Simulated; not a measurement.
## Molecular dynamics, with input and output: CH6OSi (part 1 of 2)

CH6OSi, computed with RKS revPBE/def2-SVP.

One setting was made poor on purpose. It belongs to a series of runs on one base structure; here: dynamics from the last frame of an earlier run. Figures and captions count atoms from 1; the log counts them from 0 in places.

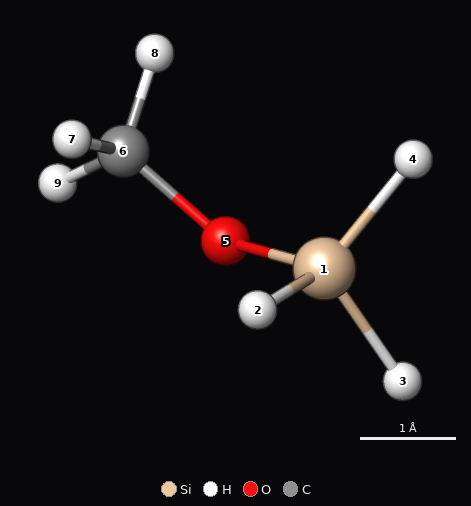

The structure as given in the input (ball-and-stick view, seen at a tilt; atoms are numbered from 1 in the order of the input).

The input:
```yaml
crystal:
  periodic: [false, false, false]
  atoms:
    - { symbol: Si, position_ang: [0.0765, -0.014083, 0.054366] }
    - { symbol: H, position_ang: [0.435232, 0.205063, 1.494644] }
    - { symbol: H, position_ang: [1.363775, 0.064707, -0.797685] }
    - { symbol: H, position_ang: [-0.885383, 1.095596, -0.361867] }
    - { symbol: O, position_ang: [-0.433428, -1.602842, -0.304356] }
    - { symbol: C, position_ang: [-1.546753, -2.330332, 0.231203] }
    - { symbol: H, position_ang: [-1.726439, -2.105778, 1.287221] }
    - { symbol: H, position_ang: [-2.513933, -2.032807, -0.186648] }
    - { symbol: H, position_ang: [-1.363493, -3.408728, 0.102885] }
basis:
  gaussian: { orbitals: def2-SVP }
hamiltonian:
  xc: revpbe
md:
  timestep: 2.5
  n_steps: 40
  ensemble: nvt_nose_hoover
  temperature: 1000.0
  initial_velocities: maxwell_boltzmann
  seed: 899232
  nose_hoover: { tau: 100.0, chain_length: 5 }
```

Launch command:
```bash
dft run input.yaml --threads 1 --pin off --max-ram 2048MiB --backend cpu --events-out ev --progress --plain --runs-dir out
```

The program's output:
```
Engine: dft, aarch64-unknown-linux-gnu
Functional definition: revPBE
  parameter kappa = 1.245
  parameter beta = 0.06672455060314922
  exchange = pbe_x(kappa = kappa, mu = beta*pi^2/3)
  correlation = pbe_c(beta = beta)
845 factors; their error is unknown
mean field evaluation 1: about -11046.8316 eV, gradient 4.9e1 eV
mean field evaluation 2: about -11025.6932 eV, gradient 1.1e2 eV
mean field evaluation 4: about -11051.9667 eV, gradient 7.8e0 eV
mean field evaluation 8: about -11052.0896 eV, gradient 4.9e-2 eV
mean field evaluation 16: about -11052.0388 eV, gradient 2.2e-5 eV
mean field -11052.03881560 eV, -406.1549351324 hartree, gradient 2.2e-5 eV, S^2 0.000000; 0 other end points of the search recorded, 0 dependent functions left out
the calculation of the forces begins
reference -11052.03885722 eV, -406.1549366619 hartree; 17, 17 occupied and 59, 59 virtual orbitals, 845 factors
md step     0: t =     0.00 fs  T =  1000.0 K  F+E_penalty+E_count = -11052.03881560 eV  E_kin = 0.904820 eV  conserved = -11051.13399561 eV  (24 SCF iters)
these checks for a lower state are left out or cut short: starts, cluster_reference, orbital_swaps, neighbouring_geometries, increment
845 factors; their error is unknown
mean field -11051.56955118 eV, -406.1376899830 hartree, gradient 2.1e-5 eV, S^2 0.000000; 0 other end points of the search recorded, 0 dependent functions left out
[... from here on the field's lines of each further geometry are left out, up to the last ...]
md step     1: t =     2.50 fs  T =   665.5 K  F+E_penalty+E_count = -11051.56955118 eV  E_kin = 0.602121 eV  conserved = -11050.96746137 eV  (27 SCF iters)
md step     2: t =     5.00 fs  T =   476.5 K  F+E_penalty+E_count = -11051.39797205 eV  E_kin = 0.431106 eV  conserved = -11050.96711792 eV  (27 SCF iters)
md step     3: t =     7.50 fs  T =   543.2 K  F+E_penalty+E_count = -11051.58344000 eV  E_kin = 0.491503 eV  conserved = -11051.09268313 eV  (27 SCF iters)
md step     4: t =    10.00 fs  T =   476.7 K  F+E_penalty+E_count = -11051.25003027 eV  E_kin = 0.431303 eV  conserved = -11050.82023412 eV  (26 SCF iters)
md step     5: t =    12.50 fs  T =   846.7 K  F+E_penalty+E_count = -11051.41331282 eV  E_kin = 0.766131 eV  conserved = -11050.65005245 eV  (33 SCF iters)
md step     6: t =    15.00 fs  T =   615.7 K  F+E_penalty+E_count = -11051.18541451 eV  E_kin = 0.557141 eV  conserved = -11050.63281737 eV  (27 SCF iters)
md step     7: t =    17.50 fs  T =   941.5 K  F+E_penalty+E_count = -11051.52618389 eV  E_kin = 0.851924 eV  conserved = -11050.68088880 eV  (27 SCF iters)
md step     8: t =    20.00 fs  T =   414.6 K  F+E_penalty+E_count = -11050.95450571 eV  E_kin = 0.375160 eV  conserved = -11050.58789196 eV  (33 SCF iters)
md step     9: t =    22.50 fs  T =   760.4 K  F+E_penalty+E_count = -11051.45280945 eV  E_kin = 0.688050 eV  conserved = -11050.77533425 eV  (33 SCF iters)
md step    10: t =    25.00 fs  T =   462.4 K  F+E_penalty+E_count = -11051.12506235 eV  E_kin = 0.418384 eV  conserved = -11050.71955948 eV  (27 SCF iters)
md step    11: t =    27.50 fs  T =   772.8 K  F+E_penalty+E_count = -11051.42823832 eV  E_kin = 0.699222 eV  conserved = -11050.74459804 eV  (27 SCF iters)
md step    12: t =    30.00 fs  T =   698.8 K  F+E_penalty+E_count = -11051.44752975 eV  E_kin = 0.632315 eV  conserved = -11050.83424199 eV  (33 SCF iters)
md step    13: t =    32.50 fs  T =   606.9 K  F+E_penalty+E_count = -11051.50778590 eV  E_kin = 0.549165 eV  conserved = -11050.98095003 eV  (27 SCF iters)
md step    14: t =    35.00 fs  T =   336.1 K  F+E_penalty+E_count = -11051.17764740 eV  E_kin = 0.304152 eV  conserved = -11050.89843304 eV  (27 SCF iters)
md step    15: t =    37.50 fs  T =   478.7 K  F+E_penalty+E_count = -11051.32216738 eV  E_kin = 0.433172 eV  conserved = -11050.91651783 eV  (28 SCF iters)
md step    16: t =    40.00 fs  T =   702.5 K  F+E_penalty+E_count = -11051.61945354 eV  E_kin = 0.635604 eV  conserved = -11051.01548989 eV  (25 SCF iters)
md step    17: t =    42.50 fs  T =   635.4 K  F+E_penalty+E_count = -11051.48740497 eV  E_kin = 0.574888 eV  conserved = -11050.94909979 eV  (27 SCF iters)
md step    18: t =    45.00 fs  T =   699.8 K  F+E_penalty+E_count = -11051.59086602 eV  E_kin = 0.633194 eV  conserved = -11050.99950266 eV  (27 SCF iters)
md step    19: t =    47.50 fs  T =   423.0 K  F+E_penalty+E_count = -11051.25568922 eV  E_kin = 0.382783 eV  conserved = -11050.91939230 eV  (28 SCF iters)
md step    20: t =    50.00 fs  T =   592.4 K  F+E_penalty+E_count = -11051.55128905 eV  E_kin = 0.536014 eV  conserved = -11051.06634200 eV  (25 SCF iters)
md step    21: t =    52.50 fs  T =   528.6 K  F+E_penalty+E_count = -11051.11557234 eV  E_kin = 0.478315 eV  conserved = -11050.69369458 eV  (26 SCF iters)
md step    22: t =    55.00 fs  T =  1055.8 K  F+E_penalty+E_count = -11051.56802703 eV  E_kin = 0.955291 eV  conserved = -11050.67722142 eV  (32 SCF iters)
md step    23: t =    57.50 fs  T =   584.7 K  F+E_penalty+E_count = -11051.02191343 eV  E_kin = 0.529010 eV  conserved = -11050.56584603 eV  (27 SCF iters)
md step    24: t =    60.00 fs  T =  1040.5 K  F+E_penalty+E_count = -11051.59333224 eV  E_kin = 0.941435 eV  conserved = -11050.73360702 eV  (27 SCF iters)
md step    25: t =    62.50 fs  T =   435.6 K  F+E_penalty+E_count = -11050.76251617 eV  E_kin = 0.394134 eV  conserved = -11050.45818569 eV  (33 SCF iters)
md step    26: t =    65.00 fs  T =   853.2 K  F+E_penalty+E_count = -11051.49355541 eV  E_kin = 0.771979 eV  conserved = -11050.81887964 eV  (27 SCF iters)
md step    27: t =    67.50 fs  T =   640.1 K  F+E_penalty+E_count = -11051.15494063 eV  E_kin = 0.579188 eV  conserved = -11050.68199959 eV  (27 SCF iters)
md step    28: t =    70.00 fs  T =  1128.0 K  F+E_penalty+E_count = -11051.70139287 eV  E_kin = 1.020656 eV  conserved = -11050.79797351 eV  (27 SCF iters)
md step    29: t =    72.50 fs  T =   746.3 K  F+E_penalty+E_count = -11051.20867099 eV  E_kin = 0.675277 eV  conserved = -11050.66237247 eV  (34 SCF iters)
md step    30: t =    75.00 fs  T =   900.9 K  F+E_penalty+E_count = -11051.69133062 eV  E_kin = 0.815142 eV  conserved = -11051.01576876 eV  (27 SCF iters)
md step    31: t =    77.50 fs  T =   494.1 K  F+E_penalty+E_count = -11051.13804175 eV  E_kin = 0.447110 eV  conserved = -11050.83969753 eV  (27 SCF iters)
md step    32: t =    80.00 fs  T =   602.3 K  F+E_penalty+E_count = -11051.29158522 eV  E_kin = 0.544955 eV  conserved = -11050.90297568 eV  (28 SCF iters)
md step    33: t =    82.50 fs  T =   538.9 K  F+E_penalty+E_count = -11051.14990988 eV  E_kin = 0.487594 eV  conserved = -11050.82688547 eV  (27 SCF iters)
md step    34: t =    85.00 fs  T =   895.3 K  F+E_penalty+E_count = -11051.57260868 eV  E_kin = 0.810066 eV  conserved = -11050.93788388 eV  (26 SCF iters)
md step    35: t =    87.50 fs  T =   762.0 K  F+E_penalty+E_count = -11051.31630930 eV  E_kin = 0.689451 eV  conserved = -11050.81489302 eV  (34 SCF iters)
md step    36: t =    90.00 fs  T =   776.9 K  F+E_penalty+E_count = -11051.35252291 eV  E_kin = 0.702917 eV  conserved = -11050.84970563 eV  (27 SCF iters)
md step    37: t =    92.50 fs  T =   705.8 K  F+E_penalty+E_count = -11051.32318067 eV  E_kin = 0.638613 eV  conserved = -11050.89656475 eV  (27 SCF iters)
md step    38: t =    95.00 fs  T =   594.5 K  F+E_penalty+E_count = -11051.01416507 eV  E_kin = 0.537934 eV  conserved = -11050.69893968 eV  (27 SCF iters)
md step    39: t =    97.50 fs  T =  1054.9 K  F+E_penalty+E_count = -11051.39100957 eV  E_kin = 0.954483 eV  conserved = -11050.67320156 eV  (27 SCF iters)
the calculation of the forces begins
reference -11051.15925983 eV, -406.1226120541 hartree; 17, 17 occupied and 59, 59 virtual orbitals, 845 factors
845 factors; their error is unknown
mean field evaluation 352: about -11051.1592 eV, gradient 1.7e-1 eV
mean field -11051.15921983 eV, -406.1226105840 hartree, gradient 1.3e-5 eV, S^2 0.000000; 1 other end points of the search recorded, 0 dependent functions left out
the calculation of the forces begins
reference -11051.15925983 eV, -406.1226120541 hartree; 17, 17 occupied and 59, 59 virtual orbitals, 845 factors
md step    40: t =   100.00 fs  T =   874.7 K  F+E_penalty+E_count = -11051.15921983 eV  E_kin = 0.791466 eV  conserved = -11050.62086417 eV  (25 SCF iters)
```

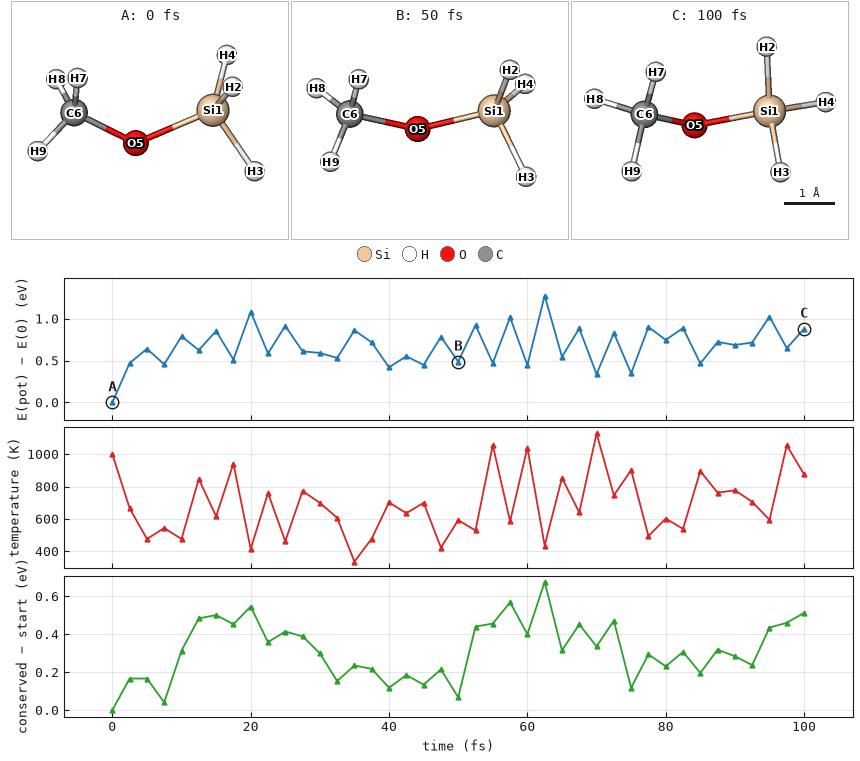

Frames of the molecular dynamics (ball-and-stick, seen on its broad side) above the curves, on which the letters mark them. The trajectory kept here has 41 frames over 100 fs. The temperature starts at 1000 K, ranges from 336 to 1128 K and averages 753 K over the second half. The potential energy ends 0.880 eV above its first value. The conserved quantity stays within 0.68 eV. After an unweighted best fit of the last frame on the first, the root-mean-square displacement is 0.72 Å.

```
Total energy: -11051.15925983 eV, -406.1226120541 hartree
Atom 0 at     0.115950    -0.135578     0.110897 Å, force    -0.271946     1.006282    -1.215819 eV/Å
Atom 1 at    -0.525928     0.306902     1.401247 Å, force     0.265528    -0.091736     0.117978 eV/Å
Atom 2 at     1.436565    -0.809141     0.175234 Å, force     0.515468     0.174272     0.432682 eV/Å
Atom 3 at     0.203447     1.167342    -0.782289 Å, force    -0.069384    -1.067137     0.466520 eV/Å
Atom 4 at    -0.869844    -1.339006    -0.600532 Å, force    -0.387509     0.217194     1.007662 eV/Å
Atom 5 at    -1.215599    -2.303463     0.391440 Å, force    -0.050998    -2.963229    -0.033444 eV/Å
Atom 6 at    -1.356786    -1.869437     1.492878 Å, force     0.414191    -0.752275    -1.737812 eV/Å
Atom 7 at    -2.270599    -2.814876     0.082347 Å, force     2.138226     0.887251     0.629004 eV/Å
Atom 8 at    -0.295197    -3.285420     0.385661 Å, force    -2.553577     2.589378     0.333230 eV/Å
Dipole moment:     0.022508    -0.004239     0.255542 e Å
```

Trajectory as extended XYZ (Å, eV, eV/Å), 41 frames, from step=0 to step=40:
```
9
Properties=species:S:1:pos:R:3:forces:R:3 step=0 time_fs=0.0 energy=-11052.03882 temperature=1000.0
Si    0.0765   -0.0141    0.0544    0.5708  -0.4287  -0.9303
H     0.4352    0.2051    1.4946   -0.0860  -0.0764   0.1949
H     1.3638    0.0647   -0.7977   -0.5826   0.1474   0.4119
H    -0.8854    1.0956   -0.3619    0.0604  -0.2938   0.0631
O    -0.4334   -1.6028   -0.3044   -0.3784   0.2456   0.2467
C    -1.5468   -2.3303    0.2312    0.5520   0.7239   0.1103
H    -1.7264   -2.1058    1.2872    0.3330  -0.1383   0.8932
H    -2.5139   -2.0328   -0.1866   -0.4183   0.0063  -0.9041
H    -1.3635   -3.4087    0.1029   -0.0508  -0.1859  -0.0858
9
Properties=species:S:1:pos:R:3:forces:R:3 step=1 time_fs=2.5 energy=-11051.56955 temperature=665.5
Si    0.0728   -0.0063    0.0493    1.9674  -1.3406   0.6239
H     0.5101    0.1849    1.5854   -0.6252  -0.2053  -1.2025
H     1.3929    0.0076   -0.7707   -0.7125   0.1580   0.4019
H    -0.7601    1.1233   -0.3856   -0.6462   0.3252  -0.1376
O    -0.4636   -1.6115   -0.2988    0.9272   1.5817   0.2374
C    -1.5097   -2.3322    0.2269   -3.6197   1.6609   2.0365
H    -1.8254   -2.1408    1.4364    1.2224  -0.4889  -2.5080
H    -2.5437   -2.0354   -0.2792    1.4582  -0.6121   0.4983
H    -1.3234   -3.3808    0.0544    0.0285  -1.0789   0.0502
9
Properties=species:S:1:pos:R:3:forces:R:3 step=2 time_fs=5.0 energy=-11051.39797 temperature=476.5
Si    0.0733   -0.0013    0.0457    1.8541  -1.7264   1.2170
H     0.5476    0.1525    1.6042   -0.8302  -0.1257  -1.4316
H     1.3795   -0.0400   -0.7196   -0.2260   0.1690   0.0249
H    -0.6734    1.1706   -0.4176   -0.7781   0.3765  -0.1248
O    -0.4903   -1.6141   -0.2923    2.3686   2.9321  -0.0197
C    -1.4908   -2.3257    0.2329   -4.3930  -1.4533   1.4891
H    -1.8512   -2.2051    1.4356    1.3514  -0.1379  -2.4736
H    -2.4863   -2.0745   -0.3419    0.9300  -0.4872   0.7952
H    -1.2817   -3.4174    0.0089   -0.2768   0.4528   0.5235
9
Properties=species:S:1:pos:R:3:forces:R:3 step=3 time_fs=7.5 energy=-11051.58344 temperature=543.2
Si    0.0779   -0.0001    0.0446    0.5052  -1.3172   0.7499
H     0.5354    0.1125    1.5374   -0.6813   0.0799  -0.6437
H     1.3525   -0.0775   -0.6670    0.6033   0.1706  -0.5227
H    -0.6332    1.2403   -0.4571   -0.3657  -0.3105   0.1773
O    -0.5081   -1.6057   -0.2859    3.0074   3.5233  -0.1866
C    -1.4940   -2.3265    0.2464   -1.5755  -3.3824  -1.1300
H    -1.7961   -2.2777    1.2867    0.2745   0.4493   1.1873
H    -2.3732   -2.1429   -0.3571   -1.4881   0.0475  -0.2650
H    -1.2565   -3.4270   -0.0052   -0.2798   0.7396   0.6336
9
Properties=species:S:1:pos:R:3:forces:R:3 step=4 time_fs=10.0 energy=-11051.25003 temperature=476.7
Si    0.0835   -0.0017    0.0451   -0.4007  -0.8131  -1.1590
H     0.4824    0.0773    1.4320   -0.1324   0.3279   1.3234
H     1.3616   -0.1048   -0.6457    0.7291   0.2069  -0.6201
H    -0.6150    1.2915   -0.4859   -0.0458  -0.8363   0.3873
O    -0.5146   -1.5840   -0.2802    2.1350   2.6768  -0.1033
C    -1.5051   -2.3443    0.2541    0.6458  -2.0501  -5.7951
H    -1.7246   -2.3234    1.2088   -1.1878   0.7947   6.0429
H    -2.3491   -2.2084   -0.3881   -1.9311   0.2367  -0.2898
H    -1.2480   -3.3923    0.0185    0.1878  -0.5436   0.2137
9
Properties=species:S:1:pos:R:3:forces:R:3 step=5 time_fs=12.5 energy=-11051.41331 temperature=846.7
Si    0.0882   -0.0050    0.0432    0.2542  -0.2660  -2.2760
H     0.4214    0.0616    1.4057    0.1436   0.3976   2.2237
H     1.4143   -0.1198   -0.6615   -0.0478   0.2802  -0.1327
H    -0.5994    1.2928   -0.4917   -0.0168  -0.8435   0.3466
O    -0.5130   -1.5522   -0.2749    0.2660   0.6569   0.0010
C    -1.5130   -2.3724    0.2328   -1.7001   0.7809   1.7662
H    -1.7241   -2.3217    1.4925    0.2660   0.2554  -3.1097
H    -2.4405   -2.2599   -0.4365    0.2603   0.1469   1.2215
H    -1.2282   -3.3900    0.0551    0.5745  -1.4083  -0.0406
9
Properties=species:S:1:pos:R:3:forces:R:3 step=6 time_fs=15.0 energy=-11051.18541 temperature=615.7
Si    0.0935   -0.0089    0.0363    1.6303   0.0853  -0.0921
H     0.3690    0.0698    1.5124   -0.1474   0.2803   0.1412
H     1.4643   -0.1180   -0.6852   -0.6370   0.3044   0.3134
H    -0.5848    1.2435   -0.4766   -0.2795  -0.2498   0.0622
O    -0.5104   -1.5179   -0.2696   -1.4361  -1.3933  -0.0462
C    -1.5294   -2.3966    0.2203   -0.3475   0.0044   2.1329
H    -1.7077   -2.3046    1.5904    0.1779  -0.0122  -3.8984
H    -2.5165   -2.3026   -0.4119    1.2002   0.1314   1.3155
H    -1.1741   -3.4721    0.0893   -0.1608   0.8495   0.0714
9
Properties=species:S:1:pos:R:3:forces:R:3 step=7 time_fs=17.5 energy=-11051.52618 temperature=941.5
Si    0.1023   -0.0126    0.0293    2.0857   0.0661   1.7842
H     0.3077    0.0947    1.6278   -0.1429   0.1662  -1.2969
H     1.4762   -0.0980   -0.6902   -0.6067   0.2620   0.4194
H    -0.5869    1.1792   -0.4579   -0.6441   0.5949  -0.2943
O    -0.5132   -1.4888   -0.2644   -2.2368  -2.6379  -0.3556
C    -1.5475   -2.4209    0.2186    1.9852   0.0377   2.7729
H    -1.6807   -2.2882    1.4551   -0.0089  -0.1303  -2.8411
H    -2.5207   -2.3375   -0.3085    0.1067   0.2264   0.0012
H    -1.1295   -3.5035    0.1277   -0.5383   1.4148  -0.1898
9
Properties=species:S:1:pos:R:3:forces:R:3 step=8 time_fs=20.0 energy=-11050.95451 temperature=414.6
Si    0.1156   -0.0162    0.0261    1.0287   0.5147   2.4239
H     0.2377    0.1297    1.6657    0.0720   0.0950  -1.5860
H     1.4517   -0.0623   -0.6701    0.0154   0.1727   0.1698
H    -0.6276    1.1504   -0.4567   -0.5004   0.5994  -0.3063
O    -0.5245   -1.4696   -0.2606   -2.2649  -3.0431  -0.6636
C    -1.5558   -2.4449    0.2307    4.0370   0.0730  -7.1366
H    -1.6541   -2.2797    1.1494   -1.0362   1.6055   8.9890
H    -2.5185   -2.3589   -0.2048   -1.3080   0.2354  -1.3705
H    -1.1170   -3.4502    0.1549   -0.0437  -0.2527  -0.5198
9
Properties=species:S:1:pos:R:3:forces:R:3 step=9 time_fs=22.5 energy=-11051.45281 temperature=760.4
Si    0.1312   -0.0187    0.0281   -0.9135   1.2802   1.9370
H     0.1719    0.1703    1.6088    0.2861   0.0114  -1.0188
H     1.4282   -0.0162   -0.6398    0.7753   0.0646  -0.2158
H    -0.6984    1.1575   -0.4739    0.1500  -0.1406  -0.0508
O    -0.5443   -1.4619   -0.2593   -2.0217  -3.1206  -0.8824
C    -1.5437   -2.4687    0.2070   -0.0907   5.2792   3.2675
H    -1.6895   -2.1749    1.3815    0.1825  -1.0342  -2.0625
H    -2.5947   -2.3663   -0.1830    0.7790  -0.0058  -0.5417
H    -1.1072   -3.4119    0.1510    0.8529  -2.3342  -0.4324
9
Properties=species:S:1:pos:R:3:forces:R:3 step=10 time_fs=25.0 energy=-11051.12506 temperature=462.4
Si    0.1448   -0.0185    0.0342   -1.9106   1.1550  -0.0753
H     0.1231    0.2118    1.4906    0.4253   0.1001   0.7045
H     1.4510    0.0339   -0.6224    0.6517  -0.0525  -0.1942
H    -0.7602    1.1561   -0.4941    0.6360  -0.5872   0.0746
O    -0.5718   -1.4659   -0.2613   -1.3782  -2.3869  -0.8397
C    -1.5321   -2.4660    0.1997    0.3641   2.1076   3.6435
H    -1.7140   -2.1319    1.4905    0.3986  -1.4757  -3.2167
H    -2.6244   -2.3740   -0.1936    1.6650  -0.1096  -0.1267
H    -1.0462   -3.5133    0.1213   -0.8519   1.2490   0.0300
9
Properties=species:S:1:pos:R:3:forces:R:3 step=11 time_fs=27.5 energy=-11051.42824 temperature=772.8
Si    0.1543   -0.0157    0.0402   -1.7437   0.1678  -2.2054
H     0.0997    0.2593    1.4145    0.4250   0.2919   2.3001
H     1.5130    0.0810   -0.6165   -0.1787  -0.2103   0.1718
H    -0.7842    1.1196   -0.5100    0.7153  -0.5127   0.0052
O    -0.6045   -1.4789   -0.2665    0.0477  -0.6057  -0.8405
C    -1.5186   -2.4526    0.2107    0.9438   0.1997   3.0501
H    -1.7148   -2.1772    1.4071    0.4004  -1.1701  -2.2996
H    -2.5544   -2.3883   -0.2119    0.4584  -0.0339  -0.4458
H    -1.0362   -3.5402    0.0932   -1.0682   1.8734   0.2640
```

Timing: the revPBE/def2-SVP dynamics run behind this (9 atoms in its input) took 75 s on one thread of Arm Neoverse V1, with a peak memory of 0.13 GiB. The host was shared, so the time is rough. The program was a development build.
